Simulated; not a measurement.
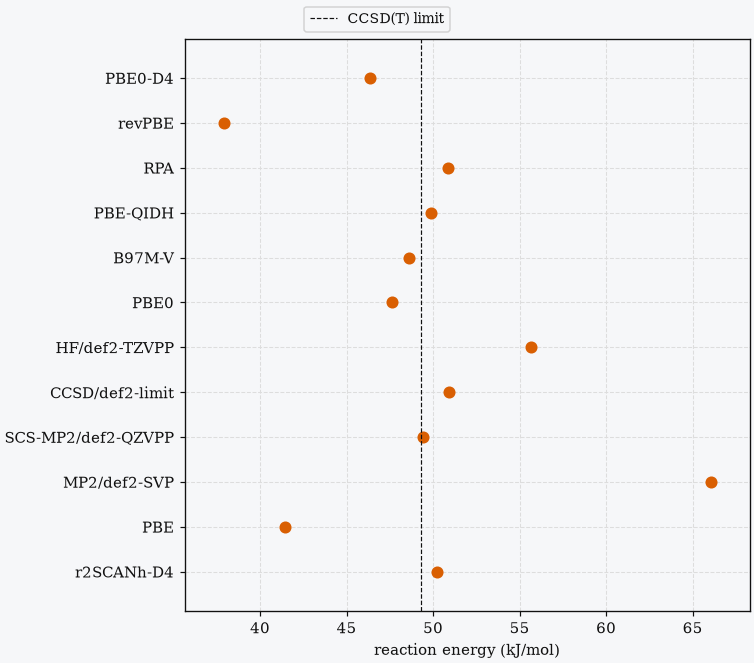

Electronic reaction energy of CH₆AlBFN (CB(F)[NH][AlH2]) + CH₄Se (C[SeH]) → C₂H₆BFSe (C[Se]B(C)F) + AlNH₄ ([NH2][AlH2]) (SMILES in brackets) at several levels (functionals in def2-TZVPP unless a basis is named), isolated molecules at PBE0-D4 triple-zeta geometries, minima by their frequencies, no zero-point or thermal terms. The line is frozen-core CCSD(T) at the basis limit (MP2 extrapolated from triple and quadruple zeta, plus CCSD(T) less MP2 in a smaller set). RPA and PBE-QIDH hold a correlation term that converges slowly with the basis, so part of the distance to the limit is basis error. No dispersion term is added to revPBE, PBE-QIDH, PBE0 and PBE. The distance of SCS-MP2/def2-QZVPP and MP2/def2-SVP to the limit includes basis error.

Question: Which level comes closest to the line (CCSD(T) limit), and which misses most?

Answer: Closest SCS-MP2/def2-QZVPP (49.4 kJ/mol), against 49.3 kJ/mol; farthest MP2/def2-SVP (66.0 kJ/mol).

Question: Give the values.

Answer:
| level | kJ/mol | less CCSD(T) limit |
| --- | --- | --- |
| PBE0-D4 | 46.3 | −2.9 |
| revPBE | 37.9 | −11.4 |
| RPA | 50.9 | 1.6 |
| PBE-QIDH | 49.9 | 0.6 |
| B97M-V | 48.6 | −0.7 |
| PBE0 | 47.6 | −1.6 |
| HF/def2-TZVPP | 55.6 | 6.4 |
| CCSD/def2-limit | 50.9 | 1.6 |
| SCS-MP2/def2-QZVPP | 49.4 | 0.1 |
| MP2/def2-SVP | 66.0 | 16.8 |
| PBE | 41.4 | −7.8 |
| r2SCANh-D4 | 50.2 | 0.9 |
| CCSD(T) limit | 49.3 | 0.0 |

Known limits of this run: no scalar relativity up to krypton; outer-core shells are correlated without core-valence functions, which makes the correlated values less sure; one conformer of each flexible molecule.
